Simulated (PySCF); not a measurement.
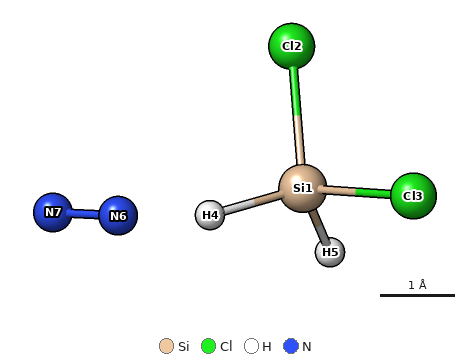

*The input geometry (ball-and-stick view, seen at a tilt; atoms are numbered from 1 in the order of the input).*

Bond lengths as drawn: Cl–Si 2.07 Å, H–Si 1.48 Å and N–N 1.10 Å.

## Excited-state calculation, with input and output: SiN2H2Cl2

SiN2H2Cl2, computed with TDDFT CAM-B3LYP/def2-SVPD, vertical, gas phase, core orbitals frozen in the response (PySCF 2.14.0).

The geometry comes from this level: PBE0-D3(BJ)/def2-SVPD.

**Output**
```
coarse grid: 8240 points
cycle   1  E = -1320.0695040183  dE =  1.741e-01  |g| = 3.683e-01  |ddm| = 3.155e+00
cycle   2  E = -1320.0817906810  dE = -1.229e-02  |g| = 3.279e-01  |ddm| = 1.061e+00
cycle   3  E = -1320.1122179973  dE = -3.043e-02  |g| = 4.020e-02  |ddm| = 4.648e-01
cycle   4  E = -1320.1123380760  dE = -1.201e-04  |g| = 3.571e-02  |ddm| = 5.754e-02
cycle   5  E = -1320.1125752274  dE = -2.372e-04  |g| = 6.680e-03  |ddm| = 2.761e-02
cycle   6  E = -1320.1125855380  dE = -1.031e-05  |g| = 6.711e-04  |ddm| = 8.782e-03
cycle   7  E = -1320.1125857294  dE = -1.914e-07  |g| = 1.220e-04  |ddm| = 1.550e-03
final grid: 68152 points
cycle   8  E = -1320.2523071861  dE = -5.065e-06  |g| = 1.513e-03  |ddm| = 2.052e-02
cycle   9  E = -1320.2523074140  dE = -2.279e-07  |g| = 1.182e-03  |ddm| = 3.781e-03
cycle  10  E = -1320.2523077578  dE = -3.438e-07  |g| = 2.067e-04  |ddm| = 1.665e-03
cycle  11  E = -1320.2523077643  dE = -6.519e-09  |g| = 1.233e-04  |ddm| = 2.305e-04
cycle  12  E = -1320.2523077671  dE = -2.784e-09  |g| = 2.681e-05  |ddm| = 9.787e-05
cycle  13  E = -1320.2523077673  dE = -1.912e-10  |g| = 2.266e-06  |ddm| = 3.839e-05
converged SCF energy = -1320.2523077673

Static polarisability (au): isotropic 65.651, principal 54.122 63.365 79.465

Singlet excitations
state   eV       nm        f      main configurations
  1   7.5227    164.8   0.01382   H->L+2 0.61, H->L 0.31
  2   7.8602    157.7   0.00189   H->L+3 0.42, H->L+4 0.26
  3   7.9201    156.5   0.03934   H-1->L+2 0.52, H-1->L 0.25
  4   8.1831    151.5   0.00166   H-2->L+2 0.60, H-2->L 0.18, H->L+3 0.10
  5   8.2695    149.9   0.05549   H-1->L+4 0.27, H-1->L+3 0.26, H-3->L+2 0.17
  6   8.4187    147.3   0.01649   H-3->L+2 0.43, H-3->L 0.15, H->L+1 0.11

Triplet excitations (Tamm-Dancoff, eV): 7.1394 7.3740

== part 1 alone, relaxed ==
coarse grid: 6112 points
cycle   1  E = -1210.6823596949  dE =  8.775e-02  |g| = 3.421e-01  |ddm| = 2.296e+00
cycle   2  E = -1210.6906567758  dE = -8.297e-03  |g| = 3.216e-01  |ddm| = 9.262e-01
cycle   3  E = -1210.7208808488  dE = -3.022e-02  |g| = 1.151e-02  |ddm| = 4.206e-01
cycle   4  E = -1210.7209437475  dE = -6.290e-05  |g| = 2.874e-03  |ddm| = 4.061e-02
cycle   5  E = -1210.7209473092  dE = -3.562e-06  |g| = 6.054e-04  |ddm| = 8.118e-03
final grid: 46168 points
cycle   6  E = -1210.8496348117  dE = -3.292e-06  |g| = 1.677e-03  |ddm| = 1.308e-02
cycle   7  E = -1210.8496351307  dE = -3.190e-07  |g| = 1.200e-03  |ddm| = 3.793e-03
cycle   8  E = -1210.8496354761  dE = -3.454e-07  |g| = 1.027e-04  |ddm| = 1.644e-03
cycle   9  E = -1210.8496354793  dE = -3.183e-09  |g| = 2.794e-05  |ddm| = 1.610e-04
cycle  10  E = -1210.8496354796  dE = -2.756e-10  |g| = 3.578e-06  |ddm| = 5.213e-05
converged SCF energy = -1210.8496354796

Static polarisability (au): isotropic 53.690, principal 46.344 51.960 62.765

Singlet excitations
state   eV       nm        f      main configurations
  1   7.5162    165.0   0.01602   H->L 0.93
  2   7.6947    161.1   0.00000   H->L+1 0.89
  3   7.9235    156.5   0.02895   H-1->L 0.78, H-3->L+1 0.16
  4   8.1450    152.2   0.00000   H-2->L 0.86
  5   8.1843    151.5   0.04765   H-1->L+1 0.70, H-3->L 0.23
  6   8.3827    147.9   0.00800   H-3->L 0.72, H-1->L+1 0.23

Triplet excitations (Tamm-Dancoff, eV): 7.1318 7.2600

== part 2 alone, relaxed ==
coarse grid: 2128 points
cycle   1  E = -109.3836983779  dE =  7.680e-02  |g| = 1.348e-01  |ddm| = 1.771e+00
cycle   2  E = -109.3874295505  dE = -3.731e-03  |g| = 6.036e-02  |ddm| = 2.192e-01
cycle   3  E = -109.3882286262  dE = -7.991e-04  |g| = 4.629e-03  |ddm| = 5.300e-02
cycle   4  E = -109.3882349424  dE = -6.316e-06  |g| = 8.781e-04  |ddm| = 1.074e-02
final grid: 21984 points
cycle   5  E = -109.4001532606  dE = -2.204e-06  |g| = 7.925e-04  |ddm| = 1.116e-02
cycle   6  E = -109.4001533843  dE = -1.236e-07  |g| = 3.904e-04  |ddm| = 2.167e-03
cycle   7  E = -109.4001534209  dE = -3.667e-08  |g| = 1.367e-05  |ddm| = 3.662e-04
cycle   8  E = -109.4001534210  dE = -6.420e-11  |g| = 2.119e-06  |ddm| = 5.866e-05
converged SCF energy = -109.4001534210

Static polarisability (au): isotropic 10.959, principal 9.151 9.151 14.576

Singlet excitations
state   eV       nm        f      main configurations
  1   9.2777    133.6   0.00000   H-1->L 0.50, H-2->L+1 0.50
  2   9.4602    131.1   0.00000   H->L 0.99
  3   9.4602    131.1   0.00000   H->L+1 0.99
  4   9.7742    126.8   0.00000   H-2->L 0.48, H-1->L+1 0.48
  5   9.7742    126.8   0.00000   H-2->L+1 0.48, H-1->L 0.48
  6  13.6615     90.8   0.14511   H-3->L 0.96

Triplet excitations (Tamm-Dancoff, eV): 7.5156 7.8217
```

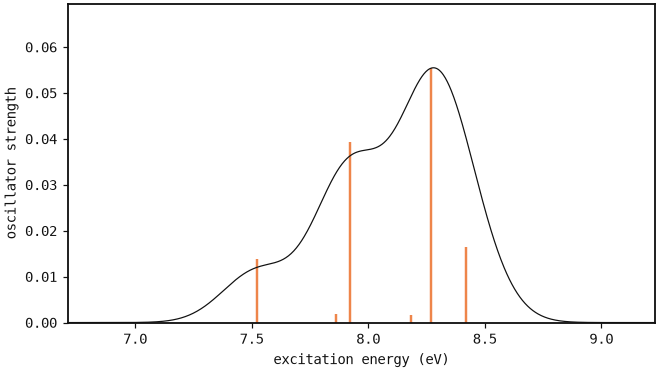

*Computed excitations as sticks (degenerate states added up, dark ones marked on the axis), with a Gaussian envelope of 0.35 eV full width at half maximum, scaled to the tallest.*

Of the 6 states the lowest lies at 7.52 eV (f = 0.014); the strongest line is at 8.27 eV, or 150 nm (f = 0.055).

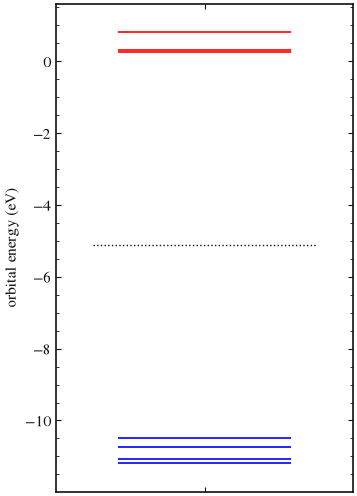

*Orbital energies near the frontier; the dotted line parts filled from empty levels, and levels within 0.02 eV of each other stand side by side.*

Highest filled −10.49 eV, lowest empty 0.26 eV, 10.75 eV apart.

This output came from the following input.

**The input**
```
{"job": {"kind": "uv", "xc": "CAM-B3LYP", "basis": "def2-SVPD", "nstates": 6, "ntriplets": 2}, "charge": 0, "multiplicity": 1, "parts": [{"atoms": "0-4", "charge": 0, "multiplicity": 1}, {"atoms": "5-6", "charge": 0, "multiplicity": 1}]}
Si     0.004214     0.049283     0.126753
Cl     1.170598     1.347014    -0.979855
Cl     1.227643    -1.091182     1.342759
H     -0.890178     0.844580     0.997324
H     -0.695420    -0.864311    -0.803540
N     -2.377469     1.625881    -1.532316
N     -3.063666     2.299584    -2.060849
```

The first line tells a small driver script what to run in PySCF; the rest is the geometry in Å.

Command:
```bash
OMP_NUM_THREADS=1 python <driver script> task.json out
```

**Summary**

| quantity | value |
| --- | --- |
| outcome | converged |
| total energy | −1320.252308 hartree |
| HOMO | −10.49 eV |
| LUMO | 0.26 eV |
| dipole moment | 1.76 D |
| mean polarisability | 65.65 a.u. |
| lowest singlet excitation | 7.52 eV |
| hardware | 1 CPU thread, shared host |
| wall time | 21 s |
| peak memory | 0.61 GiB |

Hardware used: one thread of Arm Neoverse V1. The machine was shared with other jobs.
